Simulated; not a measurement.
# Minibands of NaF/NaH superlattices, part 2 of 4

How do the layer thicknesses change the gap of NaF/NaH? The crystals are NaF rock salt(001) and NaH rock salt(001), on a common net of side 3.323 Å (+0.0 % and -2.9 % against typed lattice constants near PBE's). Layer spacings come from each crystal relaxed along the normal on that net, and the joins take the mean spacing. The stacks are then relaxed. The first steps treat the bulk crystals alone. r2SCAN has lattice constants of its own, so the true strain differs.

r2SCAN DFT, plane waves, PAW files (the session's first sound run).

So far, gap on path (eV): step 3 (the bulk crystal and its band edges, strain -0.0001 …) 7.07.

### 4. Relaxing along the normal, strain -0.029, crystal NaH rock salt(001)

System of this step: NaH. Symmetry: I4/mmm, No. 139, tetragonal system. Conventional cell: a = 3.323 Å, b = 3.323 Å, c = 4.938 Å, α = 90.00°, β = 90.00°, γ = 90.00°. H has 6 Na at 2.35 to 2.47 Å nearest. Nearest to Na lie 6 H at 2.35 to 2.47 Å. Farther neighbours are not listed.

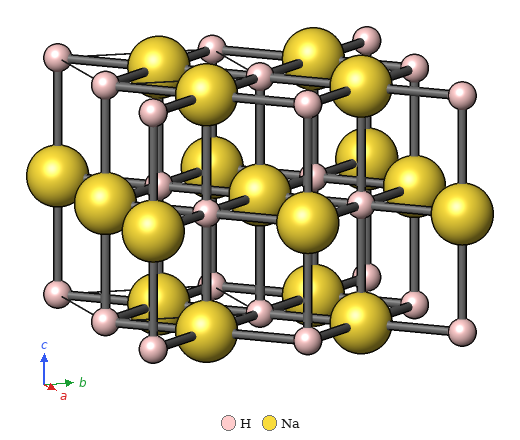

The cell of this step (hydrogen pink, sodium yellow). 2×2×1 cells are drawn. Some periodic images of atoms are drawn too.

The crystal is held to the common net and relaxed along the normal.

Contents of input.yaml:

```yaml
crystal:
  lattice:
    - [3.323, 0.0, 0.0]
    - [0.0, 3.323, 0.0]
    - [0.0, 0.0, 4.9383978326]
  atoms:
    - { symbol: H, position: [0.0, 0.0, 0.0] }
    - { symbol: Na, position: [0.5, 0.5, 0.0] }
    - { symbol: H, position: [0.5, 0.5, 0.5] }
    - { symbol: Na, position: [0.0, 0.0, 0.5] }
kpoints:
  mp_grid: { grid: [8, 8, 6] }
scf:
  occupations: { method: fixed }
  max_iter: 120
hamiltonian:
  xc: r2scan
output: {}
relax:
  f_tol: 0.01
  max_steps: 40
  cell: { fix: [a, b, angles] }
```

Launch:

```bash
$ dft run input.yaml --threads 4 --pin off --max-ram 10240MiB --backend cpu --events-out ev --progress --plain --runs-dir out
```

Numbers of over 12 decimals in the logs are rounded to 6 here.

What it wrote:

```text
[...]
Crystal: 4 atoms, lattice volume = 54.531 Å³
Basis set: ecut = 500 eV, 1387 PW (Γ), exchange–correlation on 100×100×160 points (64 copies of the dense FFT grid, shifted against one another)
Bands: 14, of which v1, the nominal top of the filled ones, is band 10 counted from 1 (9 counted from 0)
Symmetry: 32 space group operations
[...]
k-points: 60 of 384
[...]
SCF iter   1: F=—  HF=-3010.262763 eV  |F-HF|=—  |Δ(HF+E_count)|=         —  Δρ=7.83e-3  dr2=1.58e-2  dr2_τ=1.80e-3  ethr=1.77e-3  ⟨swp⟩=3.8  Hψ=3581  notcnv=0  defer=92
[...]
SCF iter   6: F=-3010.261647 eV  HF=-3010.261647 eV  |F-HF|=1.50e-10  |Δ(HF+E_count)|=   5.43e-9  Δρ=6.33e-7  dr2=1.35e-10  dr2_τ=7.68e-12  ethr=9.11e-11  ⟨swp⟩=1.0  Hψ=2520  notcnv=0
SCF 1 converged in 6 iterations: F = -3010.261647 eV  dr2 = 1.35e-10
[...]
relax step   1: F+E_penalty+E_count = -3010.26164656 eV  Δ(F+E_penalty+E_count) = +0.000e0 eV  max|allowed force component| = 4.113e-29 eV/Å  Δτ_max = 0.0000 Å  P = +0.369 GPa  Ω = 54.531 Å³  fix = [a, b, alpha, beta, gamma]  reactions: a +0.981, b +0.981 GPa  (6 SCF iters, dr2 threshold 1.00e-7 eV, accepted)
Crystal: 4 atoms, lattice volume = 53.807 Å³
Basis set: ecut = 500 eV, 1369 PW (Γ), exchange–correlation on 100×100×160 points (64 copies of the dense FFT grid, shifted against one another)
[...]
SCF iter   4: F=-3010.264360 eV  HF=-3010.264360 eV  |F-HF|=1.97e-7  |Δ(HF+E_count)|=   2.59e-6  Δρ=2.42e-5  dr2=2.01e-7  dr2_τ=1.14e-8  ethr=2.00e-9  ⟨swp⟩=4.0  Hψ=2880  notcnv=0
SCF 2 converged in 4 iterations: F = -3010.264360 eV  dr2 = 2.01e-7
relax step   2: F+E_penalty+E_count = -3010.26436038 eV  Δ(F+E_penalty+E_count) = -2.714e-3 eV  max|allowed force component| = 7.453e-30 eV/Å  Δτ_max = 0.0000 Å  P = +0.674 GPa  Ω = 53.807 Å³  energy of the carried Pulay correction = +1.123e-4 eV  fix = [a, b, alpha, beta, gamma]  reactions: a +1.151, b +1.151 GPa  (4 SCF iters, dr2 threshold 4.00e-7 eV, accepted)
Crystal: 4 atoms, lattice volume = 53.451 Å³
Basis set: ecut = 500 eV, 1345 PW (Γ), exchange–correlation on 100×100×160 points (64 copies of the dense FFT grid, shifted against one another)
[...]
SCF iter   4: F=-3010.264701 eV  HF=-3010.264701 eV  |F-HF|=5.52e-8  |Δ(HF+E_count)|=   7.40e-7  Δρ=1.30e-5  dr2=5.56e-8  dr2_τ=3.15e-9  ethr=9.92e-10  ⟨swp⟩=4.0  Hψ=2399  notcnv=0
SCF 3 converged in 4 iterations: F = -3010.264701 eV  dr2 = 5.56e-8
relax step   3: F+E_penalty+E_count = -3010.26470106 eV  Δ(F+E_penalty+E_count) = -3.407e-4 eV  max|allowed force component| = 5.528e-30 eV/Å  Δτ_max = 0.0000 Å  P = +0.836 GPa  Ω = 53.451 Å³  energy of the carried Pulay correction = +1.682e-4 eV  fix = [a, b, alpha, beta, gamma]  reactions: a +1.239, b +1.239 GPa  (4 SCF iters, dr2 threshold 1.98e-7 eV, accepted)
Basis set: ecut = 500 eV, 1345 PW (Γ), exchange–correlation on 100×100×144 points (64 copies of the dense FFT grid, shifted against one another)
[...]
SCF iter   4: F=-3010.264545 eV  HF=-3010.264545 eV  |F-HF|=2.27e-12  |Δ(HF+E_count)|=  1.47e-10  Δρ=3.46e-7  dr2=3.41e-11  dr2_τ=3.89e-12  ethr=1.00e-12  ⟨swp⟩=4.0  Hψ=2879  notcnv=0
SCF 4 converged in 4 iterations: F = -3010.264545 eV  dr2 = 3.41e-11
relax step   4: F+E_penalty+E_count = -3010.26454515 eV  Δ(F+E_penalty+E_count) = +1.559e-4 eV  max|allowed force component| = 7.715e-30 eV/Å  Δτ_max = 0.0000 Å  P = +0.833 GPa  Ω = 53.451 Å³  fix = [a, b, alpha, beta, gamma]  reactions: a +1.237, b +1.237 GPa  stress off target by 2.63e-2 GPa on what of the cell is left free  SCF on the basis re-selected at this cell (its energy is not comparable with the rows above)  (4 SCF iters)
[...]
SCF converged after 4 iterations
Free energy (F): -3010.264545 eV
[...]
Internal energy: -3010.264545 eV  (E = F + TS)
E sigma→0 (E₀):  -3010.264545 eV
Fermi energy:    0.807209 eV
[...]
--- Stress (GPa, compression-positive) ---
        1.236819       0.000000       0.000000
        0.000000       1.236819      -0.000000
        0.000000      -0.000000       0.026312
  P = ⅓ Tr σ = 0.8333 GPa (8.333 kbar)
--- Relaxed structure (3 steps of the walk, 3 accepted, 1 SCFs on fresh bases) ---
[...]
cell:  # Å, volume = 53.4505 Å³
    - [3.323, 0, 0]
    - [0, 3.323, 0]
    - [0, 0, 4.840513]
  atoms:
    - { symbol: H, position: [0, 0, 0] }
    - { symbol: Na, position: [0.5, 0.5, 0] }
    - { symbol: H, position: [0.5, 0.5, 0.500000] }
    - { symbol: Na, position: [0, 0, 0.500000] }
```

The job ended after 4.1 s (4 threads of Arm Neoverse V2, shared host; peak memory 0.46 GiB; 15 s of CPU time).

Relaxation path:

| step | energy less that of the first step (eV) | largest force component (eV/Å) | pressure (GPa) | volume (Å³) |
| --- | --- | --- | --- | --- |
| 1 | 0.0000 | 0.0000 | 0.37 | 54.53 |
| 2 | -0.0027 | 0.0000 | 0.67 | 53.81 |
| 3 | -0.0031 | 0.0000 | 0.84 | 53.45 |
| 4* | -0.0029 | 0.0000 | 0.83 | 53.45 |

Relaxation steps marked * repeat the geometry before them on a plane-wave basis chosen anew for their cell, so energy and pressure can jump there.

Forces are held to the 32 operations that the run works with; a distortion that breaks them can't arise in this run.

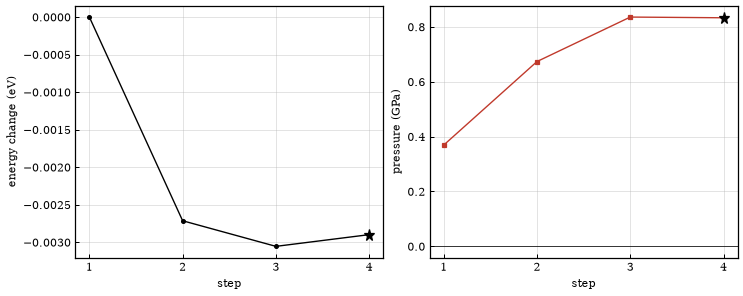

Energy and pressure along the relaxation. Stars mark steps on a basis chosen anew.

| conventional cell, symmetrised | before | after | change |
| --- | --- | --- | --- |
| a (Å) | 3.323 | 3.323 | +0.0 % |
| b (Å) | 3.323 | 3.323 | +0.0 % |
| c (Å) | 4.938 | 4.841 | -2.0 % |
| volume (Å³/atom) | 13.63 | 13.36 | -2.0 % |

Final coordinates:

```xyz
4
Lattice="3.3230 0.0000 0.0000 0.0000 3.3230 0.0000 0.0000 0.0000 4.8405" Properties=species:S:1:pos:R:3 pbc="T T T"
H     0.0000    0.0000    0.0000
Na    1.6615    1.6615    0.0000
H     1.6615    1.6615    2.4203
Na    0.0000    0.0000    2.4203
```

Numbers from this step:

- free energy: -3010.2645 eV
- Fermi energy: 0.8072 eV
- pressure: 0.8333 GPa

### 5. The bulk crystal and its band edges, strain -0.029, crystal NaH rock salt(001)

The band edges of the next crystal.

Changes to input.yaml since step 4:

```diff
@@ -4,3 +4,3 @@
     - [0.0, 3.323, 0.0]
-    - [0.0, 0.0, 4.9383978326]
+    - [0.0, 0.0, 4.8405126613]
   atoms:
@@ -12,2 +12,3 @@
   mp_grid: { grid: [8, 8, 6] }
+  band_path: { path: [VBM, CBM], npoints: 24 }
 scf:
@@ -17,6 +18,7 @@
   xc: r2scan
-output: {}
-relax:
-  f_tol: 0.01
-  max_steps: 40
-  cell: { fix: [a, b, angles] }
+output:
+  eigenvalues: true
+checkpoint:
+  write: NaH.run
+  compress: false
+  write_wavefunctions: false
```

What it wrote:

```text
[...]
Crystal: 4 atoms, lattice volume = 53.451 Å³
Basis set: ecut = 500 eV, 1345 PW (Γ), exchange–correlation on 100×100×144 points (64 copies of the dense FFT grid, shifted against one another)
Bands: 14, of which v1, the nominal top of the filled ones, is band 10 counted from 1 (9 counted from 0)
Symmetry: 32 space group operations
[...]
k-points: 60 of 384
[...]
SCF iter   1: F=—  HF=-3010.265560 eV  |F-HF|=—  |Δ(HF+E_count)|=         —  Δρ=7.92e-3  dr2=1.57e-2  dr2_τ=1.91e-3  ethr=1.77e-3  ⟨swp⟩=3.8  Hψ=3558  notcnv=0  defer=92
[...]
SCF iter   6: F=-3010.264545 eV  HF=-3010.264545 eV  |F-HF|=1.32e-10  |Δ(HF+E_count)|=   6.24e-9  Δρ=6.69e-7  dr2=1.29e-10  dr2_τ=8.64e-12  ethr=1.08e-10  ⟨swp⟩=3.1  Hψ=3649  notcnv=0
SCF 1 converged in 6 iterations: F = -3010.264545 eV  dr2 = 1.29e-10
[...]
SCF converged after 6 iterations
Free energy (F): -3010.264545 eV
[...]
Internal energy: -3010.264545 eV  (E = F + TS)
E sigma→0 (E₀):  -3010.264545 eV
Fermi energy:    0.807202 eV
[...]
--- Band table (eV; the first three rows and the last of 60) ---
  k-point 0: bands = [... 6 lower, -21.9277, -21.9277, -2.9495, 0.5028, 5.8208, 12.0471, 12.6857, 12.7730]
  k-point 1: bands = [... 6 lower, -21.9299, -21.9299, -2.7882, 0.1208, 6.3245, 12.0677, 12.2275, 12.9170]
  k-point 2: bands = [... 6 lower, -21.9359, -21.9359, -2.3200, -0.7131, 7.5344, 10.6714, 12.7681, 13.3517]
  k-point 59: bands = [... 6 lower, -21.9753, -21.9753, 0.8072, 0.8072, 7.6234, 7.6234, 7.6234, 7.6234]
```

Elapsed: 3 s, on 4 threads; peak memory 0.4 GiB.

This step gave:

| Quantity | Value |
| --- | --- |
| gap on the k-mesh | 4.433 eV |
| gap on path | 4.433 eV, by band count; negative where bands overlap |
| edge places on path | 0, 0.9454 1/A along the path |

The electronic bands at the labelled points (eV, zero at the Fermi level (highest filled level under fixed occupations); v1 is the highest filled band, c1 the lowest empty one):

| point | v2 | v1 | c1 | c2 | c3 | c4 |
| --- | --- | --- | --- | --- | --- | --- |
| VBM | 0.00 | 0.00 | 6.82 | 6.82 | 6.82 | 6.82 |
| CBM | -0.90 | -0.90 | 4.43 | 4.43 | 12.03 | 12.03 |

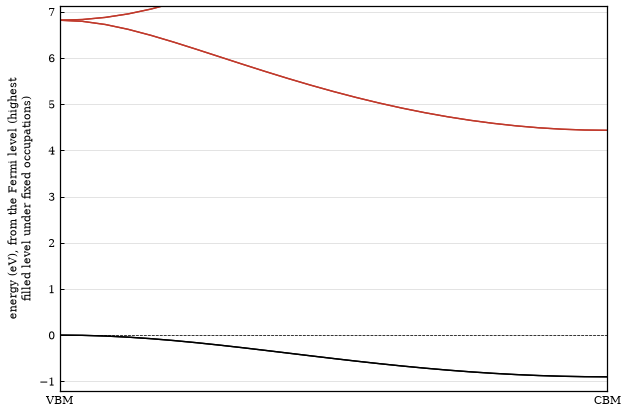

Electronic bands along the path; lines of filled and empty bands in two colours.

The searched edges give 4.43 eV, as on the mesh.

### 6. Relaxation, stack NaF 4 / NaH 4, atomic layers of each crystal 4×4

System of this step: NaF (4) / NaH (4). The cell holds 16 atoms: 4 F, 8 Na and 4 H. Cell: a = 3.323 Å, b = 3.323 Å, c = 18.792 Å, α = 90.0°, β = 90.0°, γ = 90.0°. Regions: 0: NaF, 8 atoms (4 F and 4 Na); 1: NaH, 8 atoms (4 H and 4 Na). The structure's axis is c.

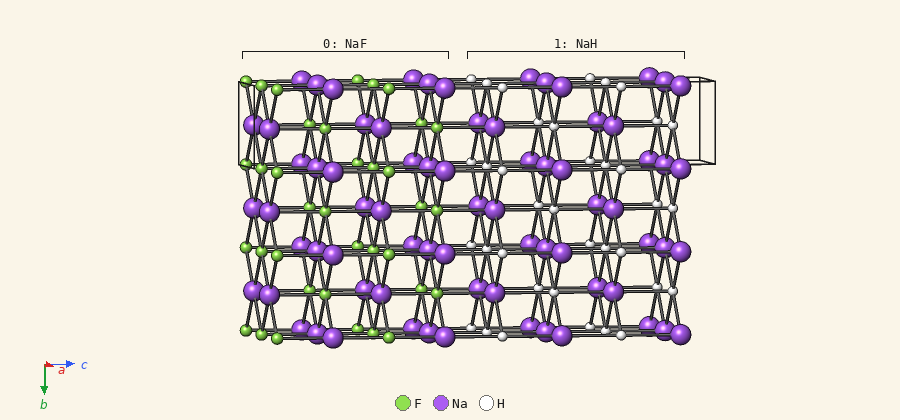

The cell of this step (fluorine green, sodium purple, hydrogen white). 2×3×1 cells are drawn. Some periodic images of atoms are drawn too.

The stack is relaxed at a fixed cell, since the spacings at the joins were only estimated. The total length stays as laid.

Contents of input.yaml:

```yaml
crystal:
  lattice:
    - [3.323, 0.0, 0.0]
    - [0.0, 3.323, 0.0]
    - [0.0, 0.0, 18.7921151134]
  atoms:
    - { symbol: F, position: [0.0, 0.0, 0.0] }
    - { symbol: Na, position: [0.5, 0.5, 0.0] }
    - { symbol: F, position: [0.5, 0.5, 0.121208945] }
    - { symbol: Na, position: [0.0, 0.0, 0.121208945] }
    - { symbol: F, position: [0.0, 0.0, 0.2424178901] }
    - { symbol: Na, position: [0.5, 0.5, 0.2424178901] }
    - { symbol: F, position: [0.5, 0.5, 0.3636268351] }
    - { symbol: Na, position: [0.0, 0.0, 0.3636268351] }
    - { symbol: H, position: [0.0, 0.0, 0.4886268351] }
    - { symbol: Na, position: [0.5, 0.5, 0.4886268351] }
    - { symbol: H, position: [0.5, 0.5, 0.6174178901] }
    - { symbol: Na, position: [0.0, 0.0, 0.6174178901] }
    - { symbol: H, position: [0.0, 0.0, 0.746208945] }
    - { symbol: Na, position: [0.5, 0.5, 0.746208945] }
    - { symbol: H, position: [0.5, 0.5, 0.875] }
    - { symbol: Na, position: [0.0, 0.0, 0.875] }
kpoints:
  mp_grid: { grid: [8, 8, 2] }
scf:
  occupations: { method: fixed }
  max_iter: 120
hamiltonian:
  xc: r2scan
output:
  eigenvalues: false
  forces: true
relax:
  f_tol: 0.02
  max_steps: 40
```

What it wrote:

```text
settings of this run that can trade accuracy for cost: output.eigenvalues: false. Do not mix this run's numbers with those of runs without the same settings; the input reference describes each key
[...]
Crystal: 16 atoms, lattice volume = 207.509 Å³
Basis set: ecut = 500 eV, 5245 PW (Γ), exchange–correlation on 100×100×576 points (64 copies of the dense FFT grid, shifted against one another)
Bands: 68, of which v1, the nominal top of the filled ones, is band 52 counted from 1 (51 counted from 0)
Symmetry: 16 space group operations
[...]
k-points: 30 of 128
[...]
SCF iter   1: F=—  HF=-15225.835388 eV  |F-HF|=—  |Δ(HF+E_count)|=         —  Δρ=8.74e-3  dr2=9.06e-2  dr2_τ=1.10e-1  ethr=1.77e-3  ⟨swp⟩=4.8  Hψ=5797  notcnv=0  defer=407
[...]
SCF iter   6: F=-15225.960518 eV  HF=-15225.960518 eV  |F-HF|=4.54e-8  |Δ(HF+E_count)|=   5.55e-6  Δρ=1.06e-5  dr2=9.17e-8  dr2_τ=1.62e-8  ethr=4.70e-9  ⟨swp⟩=2.0  Hψ=5558  notcnv=0
SCF 1 converged in 6 iterations: F = -15225.960518 eV  dr2 = 9.17e-8
[...]
relax step   1: F+E_penalty+E_count = -15225.96051760 eV  Δ(F+E_penalty+E_count) = +0.000e0 eV  max|allowed force component| = 7.315e-2 eV/Å  Δτ_max = 0.0000 Å  (6 SCF iters, dr2 threshold 1.00e-5 eV, accepted)
[...]
SCF iter   6: F=-15225.958732 eV  HF=-15225.958732 eV  |F-HF|=3.80e-8  |Δ(HF+E_count)|=   2.21e-7  Δρ=8.32e-6  dr2=9.04e-8  dr2_τ=7.87e-9  ethr=9.62e-11  ⟨swp⟩=2.9  Hψ=6496  notcnv=0
SCF 2 converged in 6 iterations: F = -15225.958732 eV  dr2 = 9.04e-8
relax step   2: F+E_penalty+E_count = -15225.95873162 eV  Δ(F+E_penalty+E_count) = +1.786e-3 eV  max|allowed force component| = 9.082e-2 eV/Å  Δτ_max = 0.0358 Å  (6 SCF iters, rejected (line search))
SCF iter   1: F=—  HF=-15225.958948 eV  |F-HF|=—  |Δ(HF+E_count)|=         —  Δρ=1.42e-3  dr2=4.82e-3  dr2_τ=6.04e-3  ethr=3.69e-5  ⟨swp⟩=3.4  Hψ=2875  notcnv=0  defer=240
[...]
SCF iter   6: F=-15225.961906 eV  HF=-15225.961906 eV  |F-HF|=6.45e-9  |Δ(HF+E_count)|=   1.22e-7  Δρ=2.88e-6  dr2=1.17e-8  dr2_τ=2.14e-9  ethr=9.62e-11  ⟨swp⟩=2.5  Hψ=6498  notcnv=0
SCF 3 converged in 6 iterations: F = -15225.961906 eV  dr2 = 1.17e-8
relax step   3: F+E_penalty+E_count = -15225.96190585 eV  Δ(F+E_penalty+E_count) = -1.388e-3 eV  max|allowed force component| = 2.586e-2 eV/Å  Δτ_max = 0.0097 Å  (6 SCF iters, accepted)
SCF iter   1: F=—  HF=-15225.960490 eV  |F-HF|=—  |Δ(HF+E_count)|=         —  Δρ=8.50e-4  dr2=1.48e-3  dr2_τ=4.19e-3  ethr=6.19e-6  ⟨swp⟩=3.3  Hψ=3338  notcnv=0  defer=240
[...]
SCF iter   6: F=-15225.962286 eV  HF=-15225.962286 eV  |F-HF|=3.07e-10  |Δ(HF+E_count)|=  4.64e-10  Δρ=1.58e-6  dr2=4.84e-9  dr2_τ=2.41e-10  ethr=9.62e-11  ⟨swp⟩=3.0  Hψ=5100  notcnv=0
SCF 4 converged in 6 iterations: F = -15225.962286 eV  dr2 = 4.84e-9
relax step   4: F+E_penalty+E_count = -15225.96228645 eV  Δ(F+E_penalty+E_count) = -3.806e-4 eV  max|allowed force component| = 3.316e-3 eV/Å  Δτ_max = 0.0066 Å  (6 SCF iters, accepted)
[...]
SCF iter   2: F=-15225.962286 eV  HF=-15225.962286 eV  |F-HF|=3.13e-10  |Δ(HF+E_count)|=  3.98e-10  Δρ=8.71e-7  dr2=1.66e-9  dr2_τ=8.53e-11  ethr=4.61e-12  ⟨swp⟩=2.1  Hψ=3724  notcnv=0
SCF 5 converged in 2 iterations: F = -15225.962286 eV  dr2 = 1.66e-9
SCF converged after 2 iterations
Free energy (F): -15225.962286 eV
[...]
Internal energy: -15225.962286 eV  (E = F + TS)
E sigma→0 (E₀):  -15225.962286 eV
Fermi energy:    2.081961 eV
[...]
--- Forces (eV/Å), atoms counted from 1 ---
  atom   1  F     -0.00000000     0.00000000    -0.00327588
  atom   2  Na     0.00000000     0.00000000    -0.00178519
  atom   3  F      0.00000000     0.00000000    -0.00038718
  atom   4  Na    -0.00000000     0.00000000     0.00331740
  atom   5  F      0.00000000     0.00000000     0.00038718
  atom   6  Na    -0.00000000     0.00000000    -0.00331740
  atom   7  F     -0.00000000     0.00000000     0.00327588
  atom   8  Na     0.00000000     0.00000000     0.00178519
  atom   9  H     -0.00000000     0.00000000    -0.00143171
  atom  10  Na     0.00000000     0.00000000    -0.00206057
  atom  11  H      0.00000000     0.00000000    -0.00049349
  atom  12  Na    -0.00000000     0.00000000    -0.00010291
  atom  13  H     -0.00000000     0.00000000     0.00049349
  atom  14  Na    -0.00000000     0.00000000     0.00010291
  atom  15  H      0.00000000     0.00000000     0.00143171
  atom  16  Na     0.00000000     0.00000000     0.00206057
  max |Σ_I F_I| component: 4.34e-19 eV/Å
--- Relaxed structure (4 steps of the walk, 3 accepted, 0 SCFs on fresh bases) ---
  F+E_penalty+E_count = -15225.96228645 eV   max|allowed force component| = 3.316e-3 eV/Å
  atoms:
    - { symbol: F, position: [0, 0, -0.000429941] }
    - { symbol: Na, position: [0.500000, 0.500000, -2.1723775774080102e-5] }
    - { symbol: F, position: [0.500000, 0.500000, 0.121184] }
    - { symbol: Na, position: [0, 0, 0.121058] }
    - { symbol: F, position: [0, 0, 0.242443] }
    - { symbol: Na, position: [0.500000, 0.500000, 0.242569] }
    - { symbol: F, position: [0.500000, 0.500000, 0.364057] }
    - { symbol: Na, position: [0, 0, 0.363649] }
    - { symbol: H, position: [0, 0, 0.488833] }
    - { symbol: Na, position: [0.500000, 0.500000, 0.487883] }
    - { symbol: H, position: [0.500000, 0.500000, 0.617174] }
    - { symbol: Na, position: [0, 0, 0.617282] }
    - { symbol: H, position: [0, 0, 0.746452] }
    - { symbol: Na, position: [0.500000, 0.500000, 0.746345] }
    - { symbol: H, position: [0.500000, 0.500000, 0.874794] }
    - { symbol: Na, position: [0, 0, 0.875744] }
[...]
```

Elapsed: 28 s, on 4 threads; peak memory 1.2 GiB; 1.8 min of CPU time.

Relaxation path:

| step | energy less that of the first step (eV) | largest force component (eV/Å) |
| --- | --- | --- |
| 1 | 0.0000 | 0.0731 |
| 2 | 0.0018 | 0.0908 |
| 3 | -0.0014 | 0.0259 |
| 4 | -0.0018 | 0.0033 |

Relaxation step 2 was tried and not accepted.

The run keeps the 16 symmetry operations that it works with, so distortions that break them were not tested.

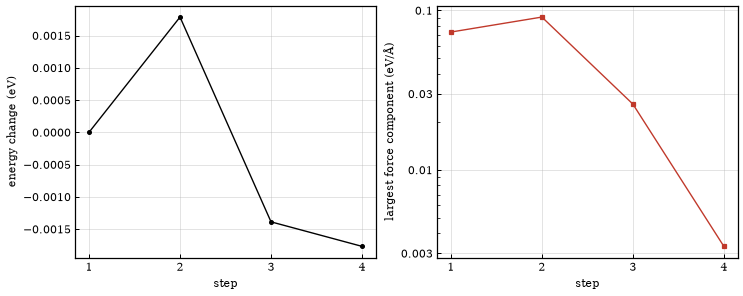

Energy and largest force along the relaxation.

The atoms that moved most (Å):

| atom | dx | dy | dz | length |
| --- | --- | --- | --- | --- |
| Na16 | 0.000 | 0.000 | 0.014 | 0.014 |
| Na10 | 0.000 | 0.000 | -0.014 | 0.014 |
| F1 | 0.000 | 0.000 | -0.008 | 0.008 |
| F7 | 0.000 | 0.000 | 0.008 | 0.008 |

Numbers from this step:

```yaml
free_energy: -15225.9623 eV
fermi_energy: 2.082 eV
```

The largest force component on a free atom ends at 0.0033 eV/Å.

[end of part 2 of 4]

[Logs are printed without paths, hosts, clocks, repeated set-up lines and the standing remarks that a program may print on its own settings, such as how far it seeks lower states.]

[Hosts, paths, dates, database ids (printed as entryN), source tags and the programs' standing remarks are cut or masked in the printed files.]
